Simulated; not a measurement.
## LiSc$_{3}$: single-point calculation

LiSc$_{3}$ (4 atoms in the cell), computed with DFT, PBE, plane waves, PAW, no spin polarisation.

The structure was made by swapping elements on the sites of another compound; it need not be a known phase. Some settings of this run were made unusual or wrong on purpose. Figures and captions count atoms from 1; the log counts them from 0 in places.

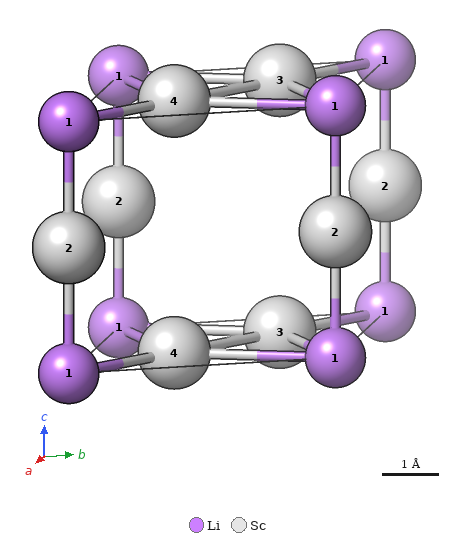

Figure 1. The input geometry (ball-and-stick view of the cell of the calculation, seen slightly off an axis; atoms are numbered from 1 in the order of the input).

### Input file
```yaml
crystal:
  lattice:
    - [5.0797725682, 0.0, 0.0]
    - [-2.5398862841, 4.3992120895, 0.0]
    - [0.0, 0.0, 4.5743314523]
  atoms:
    - { symbol: Li, position: [0.0, 0.0, 0.0] }
    - { symbol: Sc, position: [0.0, 0.0, 0.5] }
    - { symbol: Sc, position: [0.3333333333, 0.6666666667, 0.0] }
    - { symbol: Sc, position: [0.6666666667, 0.3333333333, 0.0] }
basis:
  ecutwfc: 420
kpoints:
  mp_grid: { grid: [1, 1, 1] }
hamiltonian:
  xc: pbe
scf:
  occupations: { method: gaussian, width: 0.1 }
  max_iter: 60
output:
  forces: true
  eigenvalues: true
  stress: true
```

Machine: 1 thread of Arm Neoverse V2, 24 GiB of memory available, shared host.

Launched with:
```bash
dft run input.yaml --threads 1 --pin off --max-ram 2560MiB --backend cpu --events-out ev --progress --plain --runs-dir out
```

### Log
```
Engine: dft, aarch64-unknown-linux-gnu
Pseudopotentials: kind: paw
Pseudopotential: Li, paw, valence charge 3, recommended cutoff 420 eV (normal), Li.paw
Pseudopotential: Sc, paw, valence charge 11, recommended cutoff 420 eV (normal), Sc.paw
Functional definition: PBE
  parameter kappa = 0.804
  parameter beta = 0.06672455060314922
  exchange = pbe_x(kappa = kappa, mu = beta*pi^2/3)
  correlation = pbe_c(beta = beta)
Crystal: 4 atoms, lattice volume = 102.223 Å³
Basis set: ecut = 420 eV, 2025 PW (Γ), exchange–correlation on 72×72×64 points (8 copies of the dense FFT grid, shifted against one another)
Bands: 22, of which v1, the nominal top of the filled ones, is band 18 counted from 1 (17 counted from 0)
Symmetry: 24 space group operations
Space group: P6/mmm (ITA 191), of the structure as read, at distance tolerance 4.7e-5 Å
k-points: 1
Non-local potential: Li, projectors of the file, l = 0: 3, l = 1: 2, l = 2: 1
Non-local potential: Sc, projectors of the file, l = 0: 3, l = 1: 2, l = 2: 3, l = 3: 1
PAW form: soft (Blöchl's): semilocal exchange-correlation on the pseudo side does not see the compensation charge
PAW one-centre angular grid: Li, 110 points (default); XC on 64 Gauss nodes
PAW one-centre angular grid: Sc, 590 points (default); XC on 64 Gauss nodes
Initial density: superposition of atomic densities (neutral atoms: chi_scale 0, normalization atom), corrected by the library's trained network
Initial wavefunctions: pseudopotential atomic-orbital guess
Functional: x = pbe(κ = 0.804, μ = 0.2195149727645171), c = pbe(β = 0.06672455060314922)
SCF iter   1: F=—  HF=-6607.636150 eV  |F-HF|=—  |Δ(HF+E_count)|=         —  Δρ=4.07e-2  dr2=1.98e0  ethr=1.77e-3  ⟨swp⟩=4.0  Hψ=93  notcnv=0
preconditioner: auto → Kerker (q_TF=auto, 2.293 Å⁻¹)  [metal: Δε(μ)=0.000 eV  Ē_g=1.863 eV  σ=0.100 eV  W_gap=0.00  n_scr=20 (ndim 8)  ℏωp=11.6 eV  f_vac=0.000  D(μ)=22.57/eV (n_scr^D=416)]
SCF iter   2: F=—  HF=-6607.460271 eV  |F-HF|=—  |Δ(HF+E_count)|=   1.76e-1  Δρ=2.67e-2  dr2=7.99e-1  ethr=1.77e-3  ⟨swp⟩=2.0  Hψ=39  notcnv=0
preconditioner: auto → Resta (q_TF=auto, 2.293 Å⁻¹)  ε∞=31.0  [insulator: Δε(μ)=0.661 eV  Ē_g=2.120 eV  σ=0.100 eV  W_gap=0.50  n_scr=20 (ndim 8)  ℏωp=11.6 eV  f_vac=0.000  D(μ)=22.58/eV (n_scr^D=416)  ε∞_Penn≈31.0]
SCF iter   3: F=—  HF=-6607.439292 eV  |F-HF|=—  |Δ(HF+E_count)|=   2.10e-2  Δρ=1.76e-2  dr2=6.20e-1  ethr=1.77e-3  ⟨swp⟩=2.0  Hψ=30  notcnv=0
SCF iter   4: F=—  HF=-6607.397383 eV  |F-HF|=—  |Δ(HF+E_count)|=   4.19e-2  Δρ=4.18e-3  dr2=2.40e-2  ethr=1.72e-3  ⟨swp⟩=2.0  Hψ=29  notcnv=0
SCF iter   5: F=—  HF=-6607.397900 eV  |F-HF|=—  |Δ(HF+E_count)|=   5.17e-4  Δρ=1.20e-3  dr2=3.00e-3  ethr=6.67e-5  ⟨swp⟩=2.0  Hψ=27  notcnv=0
SCF iter   6: F=—  HF=-6607.397650 eV  |F-HF|=—  |Δ(HF+E_count)|=   2.50e-4  Δρ=3.67e-4  dr2=2.15e-4  ethr=8.34e-6  ⟨swp⟩=2.0  Hψ=28  notcnv=0
SCF iter   7: F=—  HF=-6607.397637 eV  |F-HF|=—  |Δ(HF+E_count)|=   1.31e-5  Δρ=1.38e-4  dr2=4.91e-5  ethr=5.98e-7  ⟨swp⟩=2.0  Hψ=37  notcnv=0
SCF iter   8: F=—  HF=-6607.397669 eV  |F-HF|=—  |Δ(HF+E_count)|=   3.14e-5  Δρ=4.51e-5  dr2=4.81e-6  ethr=1.36e-7  ⟨swp⟩=2.0  Hψ=27  notcnv=0
SCF iter   9: F=-6607.397668 eV  HF=-6607.397668 eV  |F-HF|=2.95e-8  |Δ(HF+E_count)|=   6.06e-7  Δρ=5.65e-6  dr2=7.41e-8  ethr=2.78e-10  ⟨swp⟩=3.0  Hψ=78  notcnv=0
SCF 1 converged in 9 iterations: F = -6607.397668 eV  dr2 = 7.41e-8
  greatest PAW one-centre occupation: 1.000 electrons in one spin orbital (limit 2), on the Li atom at site 0 (counted from 0), in its partial waves of l = 0
SCF converged after 9 iterations
Free energy (F): -6607.397668 eV
Harris-Foulkes:  -6607.397668 eV  (|F-HF|=2.95e-8)
Internal energy: -6607.284830 eV  (E = F + TS)
E sigma→0 (E₀):  -6607.341249 eV
Entropy (-TS):   -0.112839 eV (-28.210 meV/atom)
Fermi energy:    7.362270 eV
--- Per-component energies (eV) ---
  E_band       = -658.146393
  E_kinetic    = 808.788601
  E_local      = -3117.933993  (includes V_loc(G=0)·N_el)
  E_nonlocal   = 223.950388
  E_hartree    = 1095.857240
  E_xc         = -321.763102
  E_vxc        = -398.599848  (∫ρ·V_xc dr)
  E_paw        = -2890.850445  (= ΣΔE_a)
  E_vpaw       = -366.063310  (= ΣTr[D̂ρ^β])
  E_aug_tail   = 0.000044  (compensation charges beyond the density's cutoff)
  E_ewald      = -2405.333563
  E_smearing   = -0.112839  (= −TS)
  E_closure    = 0.000000  (closes the sum)
  Σ components = -6607.397668   (vs F -6607.397668, Δ=0.00e0)
--- Forces (eV/Å), atoms counted from 1 ---
  atom   1  Li     0.00000000     0.00000000     0.00000000
  atom   2  Sc    -0.00000000    -0.00000000     0.00000000
  atom   3  Sc     0.00000000    -0.00000000     0.00000000
  atom   4  Sc    -0.00000000     0.00000000     0.00000000
  max |Σ_I F_I| component: 5.17e-25 eV/Å
--- Stress (GPa, compression-positive) ---
        1.813343      -0.000000       0.000000
       -0.000000       1.813343       0.000000
        0.000000       0.000000      -6.298698
  P = ⅓ Tr σ = -0.8907 GPa (-8.907 kbar)
--- Band table (eV) ---
  k-point 0: bands = ["-43.0895", "-42.4667", "-42.3636", "-38.4466", "-22.1392", "-21.5571", "-21.5571", "-21.4222", "-21.3321", "-21.1209", "-21.1209", "-20.7553", "-20.7553", "2.2657", "6.1287", "6.6483", "6.6483", "7.3623", "7.3623", "7.7091", "7.7091", "8.0879"]
```

### Outcome

```csv
quantity,value
outcome,converged
space group (tolerance 0.01 Å),P6/mmm (191)
electrons treated,36
free energy,−6607.3977 eV
Fermi energy,7.362 eV
gap on the k-point mesh,none (metallic)
pressure,−0.89 GPa
largest force (length of the vector),under 0.001 eV/Å
wall time,0.66 s
peak memory,0.28 GiB
```

This input holds a deliberate fault: one k-point for a small cell (`kpoints.mp_grid.grid`). One point cannot sample the zone of a small cell. The run converged all the same; its numbers are those of the faulty input and shouldn't be used.
